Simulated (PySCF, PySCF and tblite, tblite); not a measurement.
# C7H10O2: conformers and averaged spectra, part 2 of 2

PySCF and tblite. Atoms count from 0. Earlier steps stand in the parts before.

### 6 Couplings, conformer 2: B3LYP/6-31G*+pcJ-1

Job settings and geometry (Å):

```
{"job": {"xc": "B3LYP", "basis": {"default": "6-31G*", "H": "pcJ-1"}, "nuclei": ["H", "F", "P", "Si", "B"], "kind": "j"}, "charge": 0, "multiplicity": 1}
C      2.910065    -0.148572     0.171456
C      1.662722     0.469869     0.765181
O      1.730963     1.259954     1.685607
C      0.368394     0.078503     0.196220
C      0.237923    -0.710012    -0.883372
O     -0.912914    -1.112497    -1.439806
C     -2.106121    -0.762755    -0.752620
C     -2.021384     0.628422    -0.135782
C     -0.861299     0.654048     0.853355
H      3.023948     0.161648    -0.864491
H      2.855703    -1.233236     0.209508
H      3.773017     0.189744     0.739244
H      1.079102    -1.102545    -1.436951
H     -2.290289    -1.509236     0.030640
H     -2.902122    -0.829837    -1.498092
H     -1.845508     1.357327    -0.929508
H     -2.964024     0.868378     0.355079
H     -1.108843     0.078059     1.749626
H     -0.639136     1.671988     1.177243
```

Log:

```text
coarse grid: 15976 points
cycle   1  E = -423.0820533721  dE =  1.444e+00  |g| = 9.694e-01  |ddm| = 3.989e+00
cycle   2  E = -422.4496977517  dE =  6.324e-01  |g| = 1.969e+00  |ddm| = 3.437e+00
cycle   3  E = -423.2571527914  dE = -8.075e-01  |g| = 3.160e-01  |ddm| = 2.815e+00
cycle   4  E = -423.2778505377  dE = -2.070e-02  |g| = 1.175e-01  |ddm| = 3.951e-01
cycle   5  E = -423.2799738005  dE = -2.123e-03  |g| = 5.272e-02  |ddm| = 1.303e-01
cycle   6  E = -423.2805534498  dE = -5.796e-04  |g| = 1.452e-02  |ddm| = 6.012e-02
cycle   7  E = -423.2806032249  dE = -4.978e-05  |g| = 4.512e-03  |ddm| = 1.687e-02
cycle   8  E = -423.2806074133  dE = -4.188e-06  |g| = 1.233e-03  |ddm| = 4.234e-03
final grid: 154592 points
cycle   9  E = -423.2064568420  dE = -5.247e-05  |g| = 8.232e-03  |ddm| = 3.348e-02
cycle  10  E = -423.2064345299  dE =  2.231e-05  |g| = 1.308e-02  |ddm| = 1.841e-02
cycle  11  E = -423.2064717180  dE = -3.719e-05  |g| = 3.096e-03  |ddm| = 1.386e-02
cycle  12  E = -423.2064736503  dE = -1.932e-06  |g| = 3.349e-04  |ddm| = 3.078e-03
cycle  13  E = -423.2064736660  dE = -1.564e-08  |g| = 1.983e-04  |ddm| = 4.330e-04
cycle  14  E = -423.2064736728  dE = -6.828e-09  |g| = 6.324e-05  |ddm| = 1.927e-04
cycle  15  E = -423.2064736736  dE = -8.274e-10  |g| = 2.137e-05  |ddm| = 8.509e-05
converged SCF energy = -423.2064736736

Indirect spin-spin couplings (Hz)
  i      j    bonds     total        FC       PSO       DSO        SD
  9 H   10 H    2    -17.440   -17.113     2.128    -2.456         -
  9 H   11 H    2    -14.854   -14.414     2.101    -2.540         -
  9 H   12 H    5      0.586    -0.160    -1.547     2.292         -
  9 H   13 H    7     -0.154     0.083     0.521    -0.759         -
  9 H   14 H    7     -0.242    -0.005     0.510    -0.746         -
  9 H   16 H    6     -0.311    -0.039     0.623    -0.895         -
 10 H   11 H    2    -13.645   -13.178     2.110    -2.577         -
 10 H   12 H    5      0.661    -0.041    -1.409     2.111         -
 10 H   14 H    7     -0.250     0.004     0.555    -0.808         -
 10 H   15 H    6     -0.256    -0.025     0.524    -0.755         -
 10 H   16 H    6     -0.307    -0.032     0.636    -0.911         -
 10 H   17 H    5      0.223     0.370     0.262    -0.409         -
 10 H   18 H    5     -0.313     0.053     0.764    -1.129         -
 11 H   12 H    5     -0.180     0.058     0.697    -0.935         -
 11 H   13 H    7     -0.261    -0.012     0.544    -0.792         -
 11 H   14 H    7     -0.314    -0.010     0.680    -0.984         -
 11 H   15 H    6     -0.256    -0.015     0.531    -0.771         -
 11 H   16 H    6     -0.243     0.043     0.672    -0.959         -
 11 H   17 H    5     -0.325    -0.026     0.640    -0.939         -
 11 H   18 H    5     -0.215     0.091     0.640    -0.946         -
 12 H   13 H    4     -1.157    -0.572     1.101    -1.686         -
 12 H   14 H    4     -0.955    -0.343     1.360    -1.972         -
 12 H   16 H    5      0.272     0.914     1.248    -1.890         -
 12 H   17 H    4     -3.230    -2.641     1.064    -1.654         -
 12 H   18 H    4     -1.339    -0.757     1.128    -1.709         -
 13 H   14 H    2    -11.792   -11.403     1.655    -2.044         -
 13 H   15 H    3     12.022    12.911     1.805    -2.694         -
 13 H   16 H    3      2.329     2.311     0.230    -0.213         -
 13 H   17 H    4      0.893     0.433    -1.017     1.477         -
 13 H   18 H    4      0.259     0.695     1.069    -1.504         -
 14 H   15 H    3      4.015     4.026     0.182    -0.193         -
 14 H   16 H    3      2.193     2.251     0.292    -0.350         -
 14 H   17 H    4     -0.602    -0.133     1.016    -1.485         -
 14 H   18 H    4      2.229     2.719     1.218    -1.707         -
 15 H   16 H    2    -13.803   -13.488     1.787    -2.103         -
 15 H   17 H    3     12.327    13.129     1.769    -2.572         -
 15 H   18 H    3      5.083     4.962    -0.077     0.198         -
 16 H   17 H    3      5.893     5.800     0.051     0.042         -
 16 H   18 H    3      1.944     2.085     0.395    -0.535         -
 17 H   18 H    2    -17.814   -17.703     1.545    -1.656         -
```

Wall time 39 s (1 thread of INTEL XEON PLATINUM 8581C at 2.10GHz, shared host); peak memory 1 GiB.

In short: HOMO -6.37 eV, LUMO -0.95 eV; dipole 2.94 D.

### 7 Averages: properties at PBE0/pcSseg-1

Job settings and geometry (Å):

```
{"job": {"study": "conf", "smiles": "CC(=O)C1=COCCC1", "search": {"seed": 2771, "n_embed": 90, "ff_keep": 18, "window": 3.0, "nmax": 6, "temps": [220, 260, 298.15, 340, 380], "t_ref": 298.15, "order": 0.001}, "level": {"nmr": {"xc": "PBE0", "basis": "pcSseg-1"}, "j": {"xc": "B3LYP", "basis": {"default": "6-31G*", "H": "pcJ-1"}, "nuclei": ["H", "F", "P", "Si", "B"]}}, "kind": "conf"}, "charge": 0, "multiplicity": 1}
C      2.910065    -0.148572     0.171456
C      1.662722     0.469869     0.765181
O      1.730963     1.259954     1.685607
C      0.368394     0.078503     0.196220
C      0.237923    -0.710012    -0.883372
O     -0.912914    -1.112497    -1.439806
C     -2.106121    -0.762755    -0.752620
C     -2.021384     0.628422    -0.135782
C     -0.861299     0.654048     0.853355
H      3.023948     0.161648    -0.864491
H      2.855703    -1.233236     0.209508
H      3.773017     0.189744     0.739244
H      1.079102    -1.102545    -1.436951
H     -2.290289    -1.509236     0.030640
H     -2.902122    -0.829837    -1.498092
H     -1.845508     1.357327    -0.929508
H     -2.964024     0.868378     0.355079
H     -1.108843     0.078059     1.749626
H     -0.639136     1.671988     1.177243
```

Log:

```text
conformer  sym    E(xTB)   E(DFT)   G(298.15 K)  weight  dipole/D
    1     C1      0.000    1.192    1.312   0.0985    4.570
    2     C1      0.427    0.000    0.000   0.9015    3.045

mean shielding (ppm) by class
class atoms           220 K      260 K   298.15 K      340 K      380 K
  0 C  0            160.341     160.25    160.161    160.068    159.985
  1 C  1             -9.783     -9.812      -9.84      -9.87     -9.896
  2 O  2           -301.809   -300.484   -299.203   -297.852   -296.649
  3 C  3             66.181     66.344     66.502     66.668     66.816
  4 C  4             23.467     23.451     23.436      23.42     23.405
  5 O  5            198.197    198.174    198.152    198.129    198.109
  6 C  6            118.004    118.011    118.017    118.024     118.03
  7 C  7            162.255    162.249    162.244    162.238    162.232
  8 C  8            164.773    164.695    164.619    164.539    164.468
  9 H  9,10,11       29.516     29.519     29.521     29.523     29.525
 10 H  12            24.138     24.129     24.121     24.113     24.105
 11 H  13,14         27.568     27.568     27.568     27.568     27.568
 12 H  15,16         30.042     30.041     30.039     30.037     30.035
 13 H  17,18         29.357     29.359     29.362     29.364     29.367
```

The search (ETKDG and KDG, MMFF94s, GFN2-xTB) embedded 90 structures, kept 3 distinct ones after the force field and 2 after xTB; 2 were carried on (window 3.0 kcal/mol at the search's own energies). Energies: PBE0/pcSseg-1 with D3(BJ).

Conformer by conformer (298 K):

```tsv
no.	group	mirror pair	ΔE xTB	ΔE DFT	ΔG	weight (%)	μ (D)	O2–C1–C3–C8 (°)	A, B, C (GHz)
1	C1	yes	0.00	1.19	1.31	9.9	4.57	-180	3.33, 1.17, 0.90
2	C1	yes	0.43	0.00	0.00	90.1	3.04	-3	3.33, 1.17, 0.90
```

Energies in kcal/mol. ΔG holds xTB vibrations and rotation, symmetry numbers and mirror pairs.

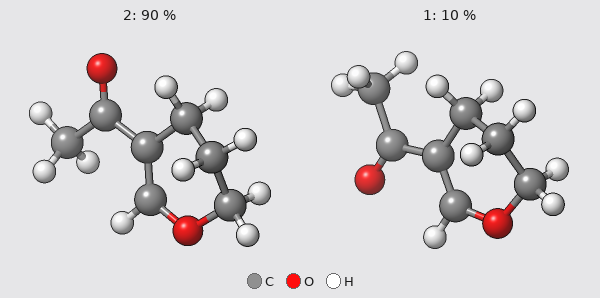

The conformers with their weights.

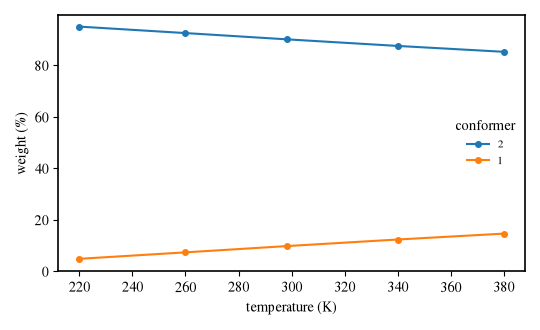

Weights against temperature.

How the weights hang on the way they are made:

```tsv
scheme	2	1	mean μ (D)
DFT free energy	90	10	3.19
DFT energy, symmetry counted	88	12	3.23
DFT energy alone	88	12	3.23
xTB energy, symmetry counted	33	67	4.07
xTB free energy	37	63	4.00
lowest conformer only	100	0	3.04
equal weights	50	50	3.81
conformers found from three starts alone	100	0	3.04
```

Shifts against references run at the same level ($^{17}$O H2O 336.1, $^{13}$C TMS 186.9, $^{1}$H TMS 31.72 ppm of shielding), by class of atoms, at 298 K:

```tsv
atoms	environment	no. 2	no. 1	average
C1	ketone carbonyl carbon	196.7	197.8	196.8
C4	alkene carbon bearing oxygen	163.4	164.1	163.5
C3	β carbon of an enol-ether or enamine type C=C	121.1	114.6	120.4
C6	sp3 CH2 bonded to O	68.9	68.7	68.9
C0	methyl carbon α to a carbonyl	26.4	30.0	26.8
C7	sp3 CH2 in a ring	24.7	24.9	24.7
C8	allylic sp3 CH2	22.0	25.1	22.3
H12	hydrogen on an alkene carbon bearing oxygen	7.56	7.89	7.60
H13, H14	hydrogen on an sp3 CH2 bonded to O	4.15	4.15	4.15
H17, H18	hydrogen on an allylic sp3 CH2	2.37	2.26	2.36
H9, H10, H11	hydrogen on a methyl carbon α to a carbonyl	2.20	2.11	2.20
H15, H16	hydrogen on an sp3 CH2 in a ring	1.67	1.74	1.68
O2	ketone oxygen	640.5	587.7	635.3
O5	ether oxygen	137.8	138.7	137.9
```

Couplings (Hz, B3LYP/6-31G*+pcJ-1; one pair named for each class), from conformers that hold 100 % of the weight:

```tsv
pair	bonds	no. 2	no. 1	average
H17–H18	2	-17.8	-16.1	-17.6
H9–H10	2	-15.3	-15.2	-15.3
H15–H16	2	-13.8	-13.9	-13.8
H13–H14	2	-11.8	-11.9	-11.8
H13–H15	3	7.1	7.2	7.1
H15–H17	3	7.1	7.0	7.1
H15–H18	3	5.5	5.5	5.5
H13–H16	3	3.2	3.1	3.2
H12–H17	4	-2.3	-2.4	-2.3
H13–H17	4	1.6	1.3	1.5
H12–H13	4	-1.1	-1.1	-1.1
```

Effective distances for nuclear Overhauser effects, ⟨r⁻⁶⟩^(−1/6) over all pairs of two classes (Å): H15···H17 2.57; H13···H15 2.58; H9···H12 2.60; H13···H17 3.18; H9···H17 3.82; H12···H13 3.83.

### 8 Summary of results

The summary covers parts 1 to 2.

| quantity | value |
| --- | --- |
| conformers | 2; the first in weight is no. 2 (C1), 90 % at 298 K |
| root-mean-square dipole | 3.23 D |
| averaged $^{13}$C shifts (PBE0/pcSseg-1) | 196.8, 163.5, 120.4, 68.9, 26.8, 24.7, 22.3 ppm |
| averaged $^{1}$H shifts (PBE0/pcSseg-1) | 7.60, 4.15, 2.36, 2.20, 1.68 ppm |

What this shows: At 298 K conformer 2 holds 90 % of the ensemble (95 % at 220 K, 85 % at 380 K). xTB puts no. 1 lowest, DFT no. 2. Among conformers over 5 %, C3 differs by 6.5 ppm, while the average moves by 0.6 ppm from 220 to 380 K.

Hardware for the timed runs behind this: one thread of Intel Xeon Platinum 8581C. The machines were shared with other jobs.
